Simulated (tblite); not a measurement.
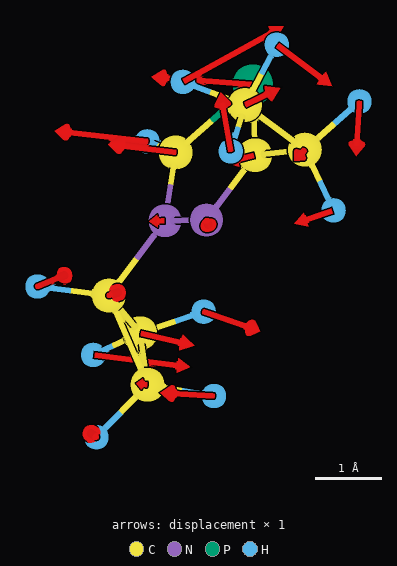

This is a relaxation of C7H11N2P. The starting structure is drawn; red arrows show the displacements, at their true length. The two geometries are superimposed by the best rigid fit.

The picture is a ball-and-stick view, seen from a free direction.

Theory: GFN2-xTB geometry optimisation, gas phase in tblite 0.8.0. 

What happened in the run?

The largest moves after the best rigid fit, 1.84 Å, are those of P and H atoms. Largest moves by element: P 1.84 Å, H 1.83 Å, C 1.33 Å, N 0.40 Å. Among the contacts that change: C–P 1.912 → 1.722 Å, C–P 1.623 → 1.771 Å, C–N 1.488 → 1.423 Å, C–H 1.144 → 1.089 Å. Bond angles that change, for instance: N–C–P 99.2° → 112.4°, C–N–N 122.8° → 111.1°, C–P–C 94.4° → 85.9°. Among other motions, torsion angles change about C–N by about 85°, C–C by about 80°, C–C by about 50°. The energy falls by 2.079 eV in 176 geometry steps. Cost: 1.2 s on 1 thread of Arm Neoverse V2 (shared host).
